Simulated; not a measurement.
# Charge states of Zn_Al in AlN

Zn on an Al site (Zn_Al) in AlN (F4̄3m), in a supercell of 54 atoms, by r²SCAN. Formation energies are given with chemical potentials of the pure elements. For Al that is the Al-rich limit. Other conditions shift all charge states alike, by an amount that depends on the compounds of Zn too. Each straight piece belongs to one charge state, whose charge is the slope; dots mark the transition levels.

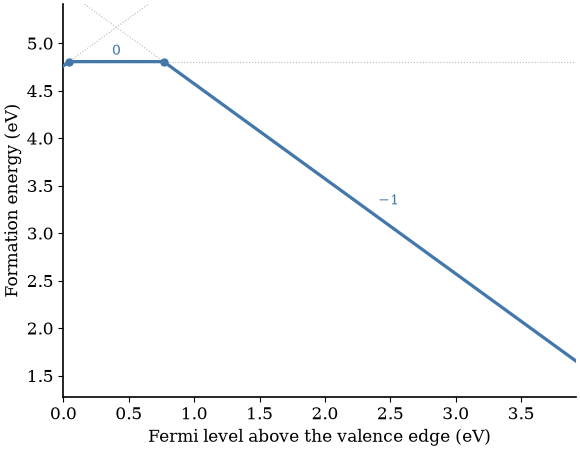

## Questions

1. Where is the level ε(+1/0)?
2. Does it act as a donor or an acceptor when the Fermi level is in the middle of the gap?

## Answers

1. 0.04 eV above the valence edge, which is 3.87 eV below the conduction edge.
2. As an acceptor: it is negatively charged.

Levels within about 0.2 eV of a band edge can't be told from shallow ones in a cell of 54 atoms. Charge states from +1 to −1 were run. Charged states carry corrections for the periodic images and the potential's zero, of up to 0.26 eV. The gap is 3.92 eV in r²SCAN, as a rule still less than the measured one. Zn is taken from the pure element. If one of its compounds is more stable under these conditions, the defect costs more, by the same amount in every charge state. Whether AlN takes this structure at room conditions isn't tested here.

Unless a measurement is named, the values are calculated.

Measured cost of this study's runs, whether or not they are used above, all on 4 threads of Arm Neoverse V1, shared host:

| run | level | formula | atoms | charge | k-mesh | cutoff | runs | wall time |
| --- | --- | --- | --- | --- | --- | --- | --- | --- |
| relaxation of atoms | r2SCAN | Al26ZnN27 | 54 | -1 | 1×1×1 | 500 eV | 1 | 54 s |
| relaxation of atoms | r2SCAN, spin-polarised | Al26ZnN27 | 54 | 0 | 1×1×1 | 500 eV | 1 | 2.5 min |
| relaxation of atoms | r2SCAN | Al26ZnN27 | 54 | +1 | 1×1×1 | 500 eV | 1 | 2.9 min |
| relaxation of atoms | r2SCAN, spin-polarised | Al26ZnN27 | 54 | +1 | 1×1×1 | 500 eV | 1 | 1.9 min |
| relaxation of atoms and bands | r2SCAN | AlN | 2 | 0 | 3×3×3 | 500 eV | 1 | 2.2 s |
| SCF, from a saved state | r2SCAN | Al26ZnN27 | 54 | -1 | 2×2×2 | 500 eV | 1 | 49 s |
| SCF, from a saved state | r2SCAN, spin-polarised | Al26ZnN27 | 54 | 0 | 2×2×2 | 500 eV | 3 | 2 to 2.2 min each |
| SCF and fields at the nuclei, from a saved state | r2SCAN, spin-polarised | Al26ZnN27 | 54 | 0 | 2×2×2 | 500 eV | 1 | 1.9 min |
| SCF, from a saved state | r2SCAN | Al26ZnN27 | 54 | +1 | 2×2×2 | 500 eV | 1 | 60 s |
| SCF and fields at the nuclei, from a saved state | r2SCAN, spin-polarised | Al26ZnN27 | 54 | +1 | 2×2×2 | 500 eV | 1 | 2 min |
| SCF and bands | r2SCAN | AlN | 2 | 0 | 6×6×6 | 500 eV | 1 | 1.7 s |
| place-levels (post-processing) | r2SCAN | Al26ZnN27 | 54 | 0 | – | – | 1 | 0.46 s |

Each time is that of one step. Some steps read the files of earlier runs, which need not all be listed here.
